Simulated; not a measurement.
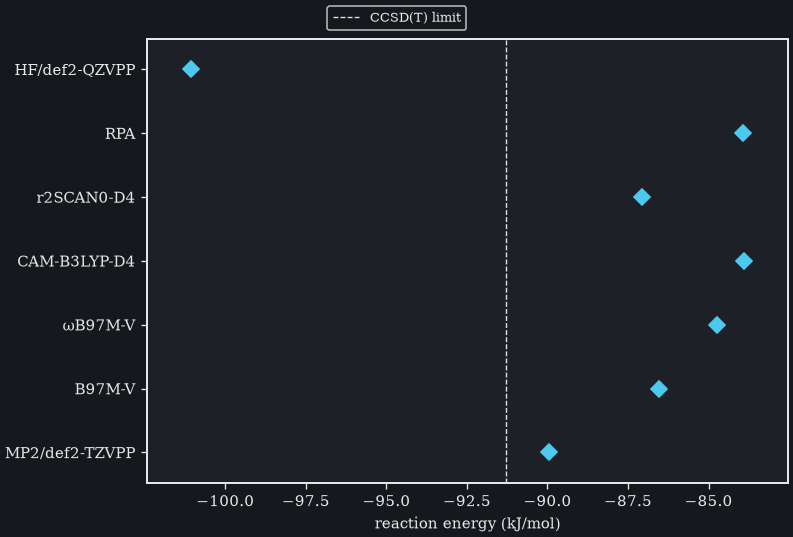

Electronic reaction energy of CH₅AlBNO (B[N]1[AlH][CH]1O) + H₂ ([H][H]) → CH₅AlBN (B[N]1[CH2][AlH]1) + H₂O (O) (SMILES in brackets) at several levels (functionals in def2-TZVPP unless a basis is named), isolated molecules at PBE0-D4 triple-zeta geometries, minima by their frequencies, no zero-point or thermal terms. The line is frozen-core CCSD(T) at the basis limit (MP2 extrapolated from triple and quadruple zeta, plus CCSD(T) less MP2 in a smaller set). RPA holds a correlation term that converges slowly with the basis, so part of the distance to the limit is basis error. The distance of MP2/def2-TZVPP to the limit includes basis error.

> What range do the values span, the line included?

From −101.1 kJ/mol (HF/def2-QZVPP) to −83.9 kJ/mol (CAM-B3LYP-D4).

> What do zero-point energy and temperature add?

Zero-point change 17.2 kJ/mol; at 298.15 K and 1 bar the CCSD(T) limit plus thermal terms gives an enthalpy of reaction of −75.8 and a free energy of −85.2 kJ/mol (harmonic PBE0-D4 modes, ideal gas).
